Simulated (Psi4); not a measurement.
**Geometry relaxation, with input and output: H₂O₂ (part 1 of 2)**

System: H₂O₂.
Method: wB97X-D/def2-TZVP, RKS (Psi4 1.11).

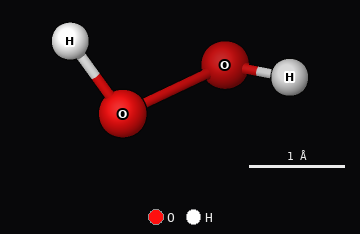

The input geometry (ball-and-stick view, seen at a tilt).

The input (h2o2_ase.py):
```python
import numpy as np
from ase.calculators.psi4 import Psi4
from ase.io import read
from ase.optimize import FIRE

a = read('h2o2.sdf')
calc = Psi4(atoms=a, method='wb97x-d', basis='def2-TZVP', memory='1600MB', num_threads=1, charge=0, multiplicity=1, label='calc')
a.calc = calc

opt = FIRE(a)
done = opt.run(fmax=0.01, steps=60)
print('converged:', done)
for s, p in zip(a.symbols, a.positions):
    print(f'{s:2s} {p[0]:12.6f} {p[1]:12.6f} {p[2]:12.6f}')
```

File h2o2.sdf:
```

     RDKit          3D

  4  3  0  0  0  0  0  0  0  0999 V2000
   -0.4237   -0.6187    0.1263 O   0  0  0  0  0  0  0  0  0  0  0  0
   -0.0255    0.7533    0.2025 O   0  0  0  0  0  0  0  0  0  0  0  0
    0.1328   -1.0352    0.5649 H   0  0  0  0  0  0  0  0  0  0  0  0
    0.3028    1.0432   -0.6920 H   0  0  0  0  0  0  0  0  0  0  0  0
  2  1  1  0
  3  1  1  0
  4  2  1  0
M  END
$$$$
```

Run on 1 thread of Intel Xeon @ 2.50GHz (Skylake/Cascade Lake), 160 GiB of memory available, shared host.

Launch command:
```bash
python h2o2_ase.py
```

The program's output:
```
gradient() will perform analytic gradient computation.

   => Loading Basis Set <=

    Name: DEF2-TZVP
    Role: ORBITAL
    Keyword: BASIS

   => WB97X-D: Empirical Dispersion <=

    Chai and Head-Gordon Dispersion Correction

        s6 =       1.000000

         ---------------------------------------------------------
                                   SCF
                              RKS Reference
                        1 Threads,   1525 MiB Core
         ---------------------------------------------------------

  ==> Geometry <==

    Molecular point group: c1
    Full point group: C1

    Geometry (in Angstrom), charge = 0, multiplicity = 1:

       Center              X                  Y                   Z               Mass
    ------------   -----------------  -----------------  -----------------  -----------------
         O           -0.251204122758    -0.663317415031    -0.071694733941    15.994914619570
         O            0.196128213563     0.679198210601     0.092685859962    15.994914619570
         H            0.387394590436    -1.141024104110     0.467571194476     1.007825032230
         H            0.486700055954     0.888984354035    -0.800715597269     1.007825032230

  Running in c1 symmetry.

  Rotational constants: A =     10.26051  B =      0.91195  C =      0.88155 [cm^-1]
  Rotational constants: A = 307602.31701  B =  27339.50351  C =  26428.12343 [MHz]
  Nuclear repulsion =   37.322934280805228

  Charge       = 0
  Multiplicity = 1
  Electrons    = 18
  Nalpha       = 9
  Nbeta        = 9

  ==> Algorithm <==

  SCF Algorithm Type is DF.
  DIIS enabled.
  MOM disabled.
  Fractional occupation disabled.
  Guess Type is SAD.
  Energy threshold   = 1.00e-08
  Density threshold  = 1.00e-08
  Integral threshold = 1.00e-12

  ==> Primary Basis <==

  Basis Set: DEF2-TZVP
    Blend: DEF2-TZVP
    Number of shells: 30
    Number of basis functions: 74
    Number of Cartesian functions: 84
    Spherical Harmonics?: true
    Max angular momentum: 3

  ==> DFT Potential <==

   => LibXC <=

    Version 7.1.2

   => Composite Functional: WB97X-D <=

    wB97X-D Hyb-GGA Exchange-Correlation Functional

    Deriv               =              1
    GGA                 =           TRUE
    Meta                =          FALSE

    Exchange Hybrid     =           TRUE
    MP2 Hybrid          =          FALSE

   => Exchange-Correlation Functionals <=

    1.0000   wB97X-D range-separated functional

   => Exact (HF) Exchange <=

    0.7780            HF,LR [omega = 0.2000]
    0.2220               HF

   => LibXC Density Thresholds  <==

    XC_HYB_GGA_XC_WB97X_D:  1.00E-14

   => Molecular Quadrature <=

    Radial Scheme          =       TREUTLER
    Pruning Scheme         =           NONE
    Nuclear Scheme         =       TREUTLER

    Blocking Scheme        =         OCTREE
    BS radius alpha        =              1
    Pruning alpha          =              1
    Radial Points          =             75
    Spherical Points       =            302
    Total Points           =          87969
    Total Blocks           =            710
    Max Points             =            256
    Max Functions          =             73
    Weights Tolerance      =       1.00E-15

   => Loading Basis Set <=

    Name: (DEF2-TZVP AUX)
    Role: JKFIT
    Keyword: DF_BASIS_SCF

  ==> Integral Setup <==

  DFHelper Memory: AOs need 0.025 GiB; user supplied 0.946 GiB.
  SCF_SUBTYPE=INCORE selected. In-core MEM_DF algorithm will be used.
  Using in-core AOs.

  ==> MemDFJK: Density-Fitted J/K Matrices <==

    J tasked:                   Yes
    K tasked:                   Yes
    wK tasked:                  Yes
    Omega:                2.000E-01
    Memory [MiB]:               968
    Algorithm:                 Core
    Schwarz Cutoff:           1E-12
    Mask sparsity (%):       0.1096
    Fitting Condition:        1E-10

   => Auxiliary Basis Set <=

  Basis Set: (DEF2-TZVP AUX)
    Blend: DEF2-UNIVERSAL-JKFIT
    Number of shells: 62
    Number of basis functions: 190
    Number of Cartesian functions: 226
    Spherical Harmonics?: true
    Max angular momentum: 4

  Cached 100.0% of DFT collocation blocks in 0.171 [GiB].

  Minimum eigenvalue in the overlap matrix is 5.1389666627E-03.
  Reciprocal condition number of the overlap matrix is 9.4806766103E-04.
    Using symmetric orthogonalization.

  ==> Pre-Iterations <==

  SCF Guess: Superposition of Atomic Densities via on-the-fly atomic UHF (no occupation information).

   -------------------------
    Irrep   Nso     Nmo
   -------------------------
     A         74      74
   -------------------------
    Total      74      74
   -------------------------

  ==> Iterations <==

                           Total Energy        Delta E     RMS |[F,P]|

   @DF-RKS iter SAD:  -150.98774392020960   -1.50988e+02   0.00000e+00
   @DF-RKS iter   1:  -151.47997634598940   -4.92232e-01   6.58560e-03 DIIS/ADIIS
   @DF-RKS iter   2:  -151.51398561937657   -3.40093e-02   5.60577e-03 DIIS/ADIIS
   @DF-RKS iter   3:  -151.56649183460053   -5.25062e-02   5.19787e-04 DIIS/ADIIS
   @DF-RKS iter   4:  -151.56697112371953   -4.79289e-04   9.43274e-05 DIIS
   @DF-RKS iter   5:  -151.56700127652869   -3.01528e-05   1.15960e-05 DIIS
   @DF-RKS iter   6:  -151.56700199680512   -7.20276e-07   2.85630e-06 DIIS
   @DF-RKS iter   7:  -151.56700208948621   -9.26811e-08   1.08147e-06 DIIS
   @DF-RKS iter   8:  -151.56700210427832   -1.47921e-08   2.20154e-07 DIIS
   @DF-RKS iter   9:  -151.56700210476720   -4.88882e-10   1.70886e-07 DIIS
   @DF-RKS iter  10:  -151.56700210483896   -7.17648e-11   5.50788e-08 DIIS
   @DF-RKS iter  11:  -151.56700210485181   -1.28466e-11   9.04529e-09 DIIS
  Energy and wave function converged.

  ==> Post-Iterations <==

   Electrons on quadrature grid:
      Ntotal   =   18.0000006720 ; deviation = 6.720e-07

    Orbital Energies [Eh]
    ---------------------

    Doubly Occupied:

       1A    -19.309736     2A    -19.309682     3A     -1.236569
       4A     -1.000110     5A     -0.632696     6A     -0.590617
       7A     -0.518832     8A     -0.412151     9A     -0.371673

    Virtual:

      10A      0.099998    11A      0.110583    12A      0.170346
      13A      0.468008    14A      0.469347    15A      0.490193
      16A      0.500690    17A      0.544429    18A      0.569896
      19A      0.593651    20A      0.651008    21A      0.708527
      22A      0.799250    23A      1.154690    24A      1.208346
      25A      1.323542    26A      1.379468    27A      1.666208
      28A      1.673614    29A      1.798813    30A      1.842273
      31A      1.911373    32A      1.995977    33A      2.108124
      34A      2.203193    35A      2.258790    36A      2.267439
      37A      2.356848    38A      2.418688    39A      2.585683
      40A      2.607515    41A      2.691440    42A      2.786859
      43A      2.809495    44A      2.898536    45A      2.935916
      46A      3.778944    47A      3.827446    48A      4.180893
      49A      4.821638    50A      4.900697    51A      4.911505
      52A      4.988878    53A      5.123060    54A      5.384641
      55A      5.466210    56A      5.513485    57A      5.538231
      58A      5.921905    59A      5.935473    60A      6.141016
      61A      6.234414    62A      6.375927    63A      6.403323
      64A      6.408219    65A      6.452775    66A      6.496424
      67A      6.789772    68A      6.859634    69A      7.084251
      70A      7.138260    71A      7.328803    72A      8.138505
      73A     43.254423    74A     43.755098

    Final Occupation by Irrep:
              A
    DOCC [     9 ]
    NA   [     9 ]
    NB   [     9 ]

  @DF-RKS Final Energy:  -151.56700210485181

   => Energetics <=

    Nuclear Repulsion Energy =             37.3229342808052280
    One-Electron Energy =                -282.4998965401045439
    Two-Electron Energy =                 106.1103157127787426
    DFT Exchange-Correlation Energy =     -12.5001244782070007
    Empirical Dispersion Energy =          -0.0002310801242297
    VV10 Nonlocal Energy =                  0.0000000000000000
    Total Energy =                       -151.5670021048518095

Computation Completed

Properties will be evaluated at   0.000000,   0.000000,   0.000000 [a0]

Properties computed using the SCF density matrix

 Multipole Moments:

 ------------------------------------------------------------------------------------
     Multipole            Electronic (a.u.)      Nuclear  (a.u.)        Total (a.u.)
 ------------------------------------------------------------------------------------

 L = 1.  Multiply by 2.5417464519 to convert [e a0] to [Debye]
 Dipole X            :         -0.1554336            0.8191724            0.6637388
 Dipole Y            :          0.0452470           -0.2362033           -0.1909562
 Dipole Z            :          0.0594560           -0.3122118           -0.2527559
 Magnitude           :                                                    0.7354583

 ------------------------------------------------------------------------------------

	total time  =          3 seconds =       0.05 minutes

         ------------------------------------------------------------
                                   SCF GRAD
         ------------------------------------------------------------

  ==> Geometry <==

    Molecular point group: c1
    Full point group: C1

    Geometry (in Angstrom), charge = 0, multiplicity = 1:

       Center              X                  Y                   Z               Mass
    ------------   -----------------  -----------------  -----------------  -----------------
         O           -0.251204122758    -0.663317415031    -0.071694733941    15.994914619570
         O            0.196128213563     0.679198210601     0.092685859962    15.994914619570
         H            0.387394590436    -1.141024104110     0.467571194476     1.007825032230
         H            0.486700055954     0.888984354035    -0.800715597269     1.007825032230

  Nuclear repulsion =   37.322934280805228

  ==> Basis Set <==

  Basis Set: DEF2-TZVP
    Blend: DEF2-TZVP
    Number of shells: 30
    Number of basis functions: 74
    Number of Cartesian functions: 84
    Spherical Harmonics?: true
    Max angular momentum: 3

  ==> DFJKGrad: Density-Fitted SCF Gradients <==

    Gradient:                    1
    J tasked:                  Yes
    K tasked:                  Yes
    wK tasked:                 Yes
    Omega:               2.000E-01
    Integrals threads:           1
    Memory [MiB]:             1144
    Schwarz Cutoff:          1E-12
    Fitting Condition:       1E-10

   => Auxiliary Basis Set <=

  Basis Set: (DEF2-TZVP AUX)
    Blend: DEF2-UNIVERSAL-JKFIT
    Number of shells: 62
    Number of basis functions: 190
    Number of Cartesian functions: 226
    Spherical Harmonics?: true
    Max angular momentum: 4

  ==> DFT Potential <==

   => LibXC <=

    Version 7.1.2

   => Composite Functional: WB97X-D <=

    wB97X-D Hyb-GGA Exchange-Correlation Functional

    Deriv               =              1
    GGA                 =           TRUE
    Meta                =          FALSE

    Exchange Hybrid     =           TRUE
    MP2 Hybrid          =          FALSE

   => Exchange-Correlation Functionals <=

    1.0000   wB97X-D range-separated functional

   => Exact (HF) Exchange <=

    0.7780            HF,LR [omega = 0.2000]
    0.2220               HF

   => LibXC Density Thresholds  <==

    XC_HYB_GGA_XC_WB97X_D:  1.00E-14

   => Molecular Quadrature <=

    Radial Scheme          =       TREUTLER
    Pruning Scheme         =           NONE
    Nuclear Scheme         =       TREUTLER

    Blocking Scheme        =         OCTREE
    BS radius alpha        =              1
    Pruning alpha          =              1
    Radial Points          =             75
    Spherical Points       =            302
    Total Points           =          87969
    Total Blocks           =            710
    Max Points             =            256
    Max Functions          =             73
    Weights Tolerance      =       1.00E-15

  -Total Gradient:
     Atom            X                  Y                   Z
    ------   -----------------  -----------------  -----------------
       1       -0.000003907935     0.000151211361    -0.000113090839
       2       -0.000048399787     0.000084149244     0.000124521985
       3        0.000067747714    -0.000062087373     0.000004736188
       4       -0.000012012279    -0.000173087865    -0.000018053419

	total time  =          1 seconds =       0.02 minutes
```

Standard output:
```
Step     Time          Energy          fmax
FIRE:    0 00:41:30    -4123.525170       12.888989
FIRE:    1 00:41:35    -4124.078777        3.973957
FIRE:    2 00:41:39    -4124.154918        3.399740
FIRE:    3 00:41:44    -4124.263364        2.251225
FIRE:    4 00:41:48    -4124.324258        0.523860
FIRE:    5 00:41:53    -4124.280756        2.799874
FIRE:    6 00:41:57    -4124.288983        2.575037
FIRE:    7 00:42:02    -4124.302802        2.156974
FIRE:    8 00:42:06    -4124.317992        1.600932
FIRE:    9 00:42:10    -4124.330304        0.975695
FIRE:   10 00:42:15    -4124.336840        0.413947
FIRE:   11 00:42:19    -4124.337132        0.513725
FIRE:   12 00:42:24    -4124.337224        0.507743
FIRE:   13 00:42:28    -4124.337407        0.495867
FIRE:   14 00:42:32    -4124.337671        0.478284
FIRE:   15 00:42:37    -4124.338007        0.455284
FIRE:   16 00:42:41    -4124.338403        0.427277
FIRE:   17 00:42:45    -4124.338845        0.394811
FIRE:   18 00:42:50    -4124.339317        0.365926
FIRE:   19 00:42:54    -4124.339857        0.353856
FIRE:   20 00:42:58    -4124.340457        0.339447
FIRE:   21 00:43:03    -4124.341100        0.322562
FIRE:   22 00:43:07    -4124.341771        0.303146
FIRE:   23 00:43:12    -4124.342461        0.281216
FIRE:   24 00:43:16    -4124.343181        0.256787
FIRE:   25 00:43:20    -4124.343962        0.280326
FIRE:   26 00:43:25    -4124.344842        0.281319
FIRE:   27 00:43:29    -4124.345825        0.248718
FIRE:   28 00:43:34    -4124.346827        0.176354
FIRE:   29 00:43:38    -4124.347644        0.088319
FIRE:   30 00:43:42    -4124.348030        0.088637
FIRE:   31 00:43:47    -4124.347984        0.148655
FIRE:   32 00:43:51    -4124.348003        0.141597
FIRE:   33 00:43:56    -4124.348036        0.127832
FIRE:   34 00:44:00    -4124.348078        0.108058
FIRE:   35 00:44:04    -4124.348120        0.083331
FIRE:   36 00:44:09    -4124.348155        0.055195
FIRE:   37 00:44:13    -4124.348176        0.026856
FIRE:   38 00:44:18    -4124.348181        0.021393
FIRE:   39 00:44:22    -4124.348181        0.021320
FIRE:   40 00:44:26    -4124.348181        0.021176
FIRE:   41 00:44:31    -4124.348182        0.020961
FIRE:   42 00:44:35    -4124.348182        0.020681
FIRE:   43 00:44:40    -4124.348183        0.020339
FIRE:   44 00:44:44    -4124.348184        0.019941
FIRE:   45 00:44:48    -4124.348185        0.019493
FIRE:   46 00:44:53    -4124.348185        0.018948
FIRE:   47 00:44:57    -4124.348187        0.018297
FIRE:   48 00:45:01    -4124.348188        0.017534
FIRE:   49 00:45:06    -4124.348190        0.016658
FIRE:   50 00:45:10    -4124.348191        0.015673
FIRE:   51 00:45:14    -4124.348193        0.014586
FIRE:   52 00:45:19    -4124.348196        0.013396
FIRE:   53 00:45:23    -4124.348198        0.012090
FIRE:   54 00:45:28    -4124.348200        0.011217
FIRE:   55 00:45:32    -4124.348203        0.009712
converged: True
O     -0.459366    -0.568612     0.056774
O     -0.012034     0.773903     0.221154
H      0.179233    -1.046319     0.596040
H      0.278538     0.983690    -0.672247
```

Trajectory as extended XYZ (Å, eV, eV/Å), 47 of the 56 frames kept, from step=0 to step=55:
```
4
Properties=species:S:1:pos:R:3:forces:R:3 step=0 energy=-4123.52520
O    -0.4237   -0.6187    0.1263   -8.3875   6.5554  -7.2665
O    -0.0255    0.7533    0.2025    0.4959   0.1772  -0.3124
H     0.1328   -1.0352    0.5649    8.5037  -5.5297   6.5414
H     0.3028    1.0432   -0.6920   -0.6133  -1.2030   1.0372
4
Properties=species:S:1:pos:R:3:forces:R:3 step=1 energy=-4124.07881
O    -0.4728   -0.5828    0.0870    2.6820  -2.2901   1.8316
O     0.0142    0.7254    0.2328    0.3011   1.1281  -0.1024
H     0.2526   -1.1202    0.6637   -2.6766   1.7811  -2.1298
H     0.3314    1.0015   -0.6482   -0.3093  -0.6208   0.4018
4
Properties=species:S:1:pos:R:3:forces:R:3 step=2 energy=-4124.15495
O    -0.4694   -0.5873    0.0897    2.3660  -1.8881   1.5478
O     0.0117    0.7295    0.2306    0.2225   0.8855   0.0312
H     0.2426   -1.1144    0.6565   -2.3209   1.5941  -1.8580
H     0.3274    1.0012   -0.6491   -0.2689  -0.5934   0.2804
4
Properties=species:S:1:pos:R:3:forces:R:3 step=4 energy=-4124.32429
O    -0.4542   -0.6052    0.1001    0.2643   0.2662  -0.2359
O     0.0003    0.7459    0.2226   -0.0489  -0.0495   0.5035
H     0.1997   -1.0892    0.6248   -0.0924   0.2724  -0.1215
H     0.3098    0.9990   -0.6543   -0.1222  -0.4880  -0.1461
4
Properties=species:S:1:pos:R:3:forces:R:3 step=5 energy=-4124.28079
O    -0.4452   -0.6129    0.1029   -1.4714   1.7328  -1.6346
O    -0.0065    0.7532    0.2212   -0.1017  -0.4263   0.5365
H     0.1766   -1.0751    0.6070    1.6632  -0.8754   1.2860
H     0.2994    0.9939   -0.6589   -0.0901  -0.4304  -0.1883
4
Properties=species:S:1:pos:R:3:forces:R:3 step=6 energy=-4124.28902
O    -0.4457   -0.6122    0.1022   -1.3322   1.6034  -1.5117
O    -0.0061    0.7525    0.2218   -0.0901  -0.3925   0.5058
H     0.1781   -1.0760    0.6081    1.5177  -0.7828   1.1708
H     0.2998    0.9933   -0.6587   -0.0954  -0.4274  -0.1652
4
Properties=species:S:1:pos:R:3:forces:R:3 step=7 energy=-4124.30284
O    -0.4467   -0.6108    0.1008   -1.0745   1.3611  -1.2828
O    -0.0054    0.7513    0.2230   -0.0678  -0.3273   0.4471
H     0.1809   -1.0778    0.6102    1.2475  -0.6116   0.9568
H     0.3005    0.9921   -0.6584   -0.1053  -0.4213  -0.1213
4
Properties=species:S:1:pos:R:3:forces:R:3 step=8 energy=-4124.31803
O    -0.4479   -0.6089    0.0988   -0.7338   1.0342  -0.9772
O    -0.0045    0.7496    0.2248   -0.0366  -0.2358   0.3655
H     0.1848   -1.0801    0.6132    0.8888  -0.3859   0.6723
H     0.3015    0.9903   -0.6578   -0.1184  -0.4116  -0.0607
```

Time and hardware: the Psi4 run behind this (4 atoms in its input) took 4.1 min (wall time) on one thread of Intel Xeon Platinum 8259CL (Skylake/Cascade Lake). The machine was shared, so the time is rough.
